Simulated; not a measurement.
# HNC (SMILES [C-]#[NH+]): levels of theory compared

Aim: a comparison of 6 runs (HF/STO-3G, BHLYP/STO-3G, CAM-B3LYP/STO-3G, wB97X/STO-3G, UMP2/STO-3G, CCSD(T)/STO-3G) of HNC. 

The calculation is run with an electronic-structure code.

63 further runs of the same task are left out: 15 that didn't finish, 48 set aside as unsound or not needed.

## Step 1: Starting point

The species is HNC (3 atoms), meant as a singlet with charge 0. As SMILES, `[C-]#[NH+]`. The N2–C1 distance was set to 1.738 Å, away from the relaxed value.

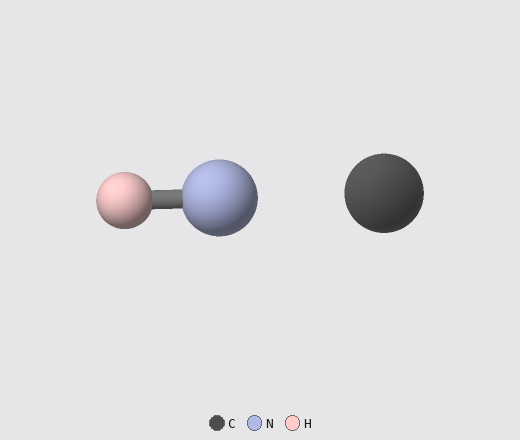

The structure, seen from a chosen angle (carbon dark grey, nitrogen light blue, hydrogen pink).

## Step 2: The energy at HF/STO-3G (run 1)

Contents of in.yaml:

```yaml
crystal:
  periodic: [false, false, false]
  atoms:
    - {symbol: C, position_ang: [-0.947713, 1.342769, -0.367182]}
    - {symbol: "N", position_ang: [0.030280, -0.042450, 0.011770]}
    - {symbol: H, position_ang: [0.591450, -0.838600, 0.229100]}
basis:
  gaussian: {orbitals: STO-3G}
hamiltonian: {xc: hf}
accuracy: high
```

Run with:

```sh
$ dft run in.yaml --threads 1 --pin off --max-ram 2610MiB --events-out events.jsonl --progress --plain --runs-dir runs
```

Output:

```text
Warning: RAYON_NUM_THREADS=1 ignored (pool sized by the plan → 1); use --threads N
Functional definition: HF
  name "HF"
  exchange = exact_x
  correlation = 0
167 factors; integrals over basis functions are off by at most 1.1e-8 eV
mean field evaluation 1: about -2475.9875 eV, gradient 4.6e1 eV
mean field evaluation 2: about -2476.0210 eV, gradient 4.6e1 eV
mean field evaluation 4: about -2484.4293 eV, gradient 2.6e0 eV
mean field evaluation 8: about -2484.4429 eV, gradient 3.5e-1 eV
mean field evaluation 16: about -2484.4433 eV, gradient 1.1e-4 eV
mean field evaluation 32: about -2470.2936 eV, gradient 4.7e1 eV
mean field evaluation 64: about -2484.8891 eV, gradient 5.5e-6 eV
mean field evaluation 96: about -2484.8891 eV, gradient 1.9e-4 eV
mean field evaluation 128: about -2484.8891 eV, gradient 3.3e-5 eV
mean field evaluation 160: about -2484.8891 eV, gradient 3.4e-4 eV
mean field evaluation 192: about -2484.8891 eV, gradient 9.3e-8 eV
mean field evaluation 224: about -2484.8891 eV, gradient 1.2e-9 eV
mean field evaluation 256: about -2480.3234 eV, gradient 1.7e1 eV
mean field evaluation 288: about -2484.8771 eV, gradient 1.9e0 eV
mean field evaluation 320: about -2484.8894 eV, gradient 4.9e-2 eV
mean field evaluation 352: about -2484.4431 eV, gradient 2.9e-1 eV
mean field evaluation 384: about -2484.8860 eV, gradient 9.5e-1 eV
mean field -2484.88911010 eV, -91.3179904780 hartree, gradient 1.2e-9 eV, S^2 0.000000; 7 other end points of the search recorded, 0 dependent functions left out
reference -2484.88911010 eV, -91.3179904780 hartree; 7, 7 occupied and 4, 4 virtual orbitals, 167 factors
Total energy: -2484.88911010 eV, -91.3179904780 hartree
```

Wall time 0.32 s (1 thread of Arm Neoverse V2, shared host).

## Step 3: The energy at BHLYP/STO-3G (run 2)

Contents of run.yaml:

```yaml
crystal:
  periodic: [false, false, false]
  atoms:
    - {symbol: C, position_ang: [-0.947713, 1.342769, -0.367182]}
    - {symbol: "N", position_ang: [0.030280, -0.042450, 0.011770]}
    - {symbol: H, position_ang: [0.591450, -0.838600, 0.229100]}
basis:
  gaussian: {orbitals: STO-3G}
hamiltonian: {xc: {name: BHLYP}}
accuracy: high
```

Run with:

```sh
$ dft run run.yaml --threads 1 --pin off --max-ram 2610MiB --events-out events.jsonl --progress --plain --runs-dir runs
```

Output:

```text
Warning: RAYON_NUM_THREADS=1 ignored (pool sized by the plan → 1); use --threads N
Functional definition: BHLYP
  name "BHLYP"
  parameter a = 0.5
  exchange = (1 - a)*b88_x + a*exact_x
  correlation = lyp_c
167 factors; integrals over basis functions are off by at most 1.1e-8 eV
mean field evaluation 1: about -2490.7328 eV, gradient 4.8e1 eV
mean field evaluation 2: about -2396.7456 eV, gradient 1.5e2 eV
mean field evaluation 4: about -2498.0837 eV, gradient 2.0e1 eV
mean field evaluation 8: about -2499.2173 eV, gradient 2.0e0 eV
mean field evaluation 16: about -2499.1856 eV, gradient 3.5e-3 eV
mean field -2499.18560209 eV, -91.8433768679 hartree, gradient 1.8e-8 eV, S^2 0.000000; 0 other end points of the search recorded, 0 dependent functions left out
reference -2499.18561579 eV, -91.8433773714 hartree; 7, 7 occupied and 4, 4 virtual orbitals, 167 factors
Total energy: -2499.18561579 eV, -91.8433773714 hartree
```

Wall time 0.42 s (1 thread of Arm Neoverse V2, shared host).

Runs 3 to 5 aren't shown in full; the table further down has their settings and results.

## Step 4: A single-point energy at CCSD(T)/STO-3G (run 6)

Contents of in.yaml:

```yaml
crystal:
  periodic: [false, false, false]
  atoms:
    - {symbol: C, position_ang: [-0.947713, 1.342769, -0.367182]}
    - {symbol: N, position_ang: [0.030280, -0.042450, 0.011770]}
    - {symbol: H, position_ang: [0.591450, -0.838600, 0.229100]}
basis:
  gaussian:
    orbitals: STO-3G
accuracy: high
scf:
  omitted_lower_state_checks: [cluster_reference, increment]
correlation:
  method: ccsd_t
  frozen_orbitals: {C: 1, H: 0, "N": 1}
```

Run with:

```sh
$ dft run in.yaml --threads 1 --pin off --max-ram 2610MiB --events-out events.jsonl --progress --plain --runs-dir runs
```

Output:

```text
Warning: RAYON_NUM_THREADS=1 ignored (pool sized by the plan → 1); use --threads N
[... 23 lines left out ...]
2 core orbitals not correlated: weight in the atoms' cores, before any rotation towards them, 1.000 or more for the frozen orbitals, at most 0.000 for the correlated occupied ones
[... 33 lines left out ...]
WARN: these amplitudes may be one of several solutions (largest doubles amplitude 0.43, level shift 4.42 eV)
Total energy: -2493.06458752 eV, -91.6184337316 hartree
Checks for a lower state left out: cluster_reference, increment
```

Run time: 0.4 s. Hardware: 1 thread of Arm Neoverse V2, shared host.

## Step 5: The series

```csv
run,level,frozen core orbitals,energy (Eh),wall time
1,HF/STO-3G,–,-91.317990,0.32 s
2,BHLYP/STO-3G,–,-91.843377,0.42 s
3,CAM-B3LYP/STO-3G,–,-91.864869,0.59 s
4,wB97X/STO-3G,–,-91.900179,1.6 s
5,UMP2/STO-3G,2,-91.520114,0.14 s
6,CCSD(T)/STO-3G,2,-91.618434,0.4 s
```

## Step 6: Summary of results

| quantity | value |
| --- | --- |
| run 6: total energy | -91.61843 Eh |
| run 6: correlation energy (2 core orbitals frozen) | -300.4 mEh |
| run 6: (T) correction | -42.22 mEh |
| run 6: T1 diagnostic | 0.186 |

What this shows: Below the HF energy at the same shape and in the same basis (STO-3G): UMP2 -202.1 mEh; CCSD(T) -300.4 mEh. Some of these start from another determinant than that one, so these aren't their correlation energies. Totals of different functionals can't be ranked against each other. In run 6 the T1 diagnostic is large, so a single reference may not serve. In run 6 the log says that unrestricted orbitals would lower the reference, so the values rest on an unstable closed-shell determinant (other closed-shell runs at this shape may share the fault). In runs 1, 2, 3, 4, 5, 6 the basis is minimal, so the values are rough. Spin contamination of the reference: run 5 ⟨S²⟩ = 1.77. Where it is this large, the reference is a mixture of spin states, and values that rest on it are in doubt. All runs together took 3.5 s, the longest 1.6 s.
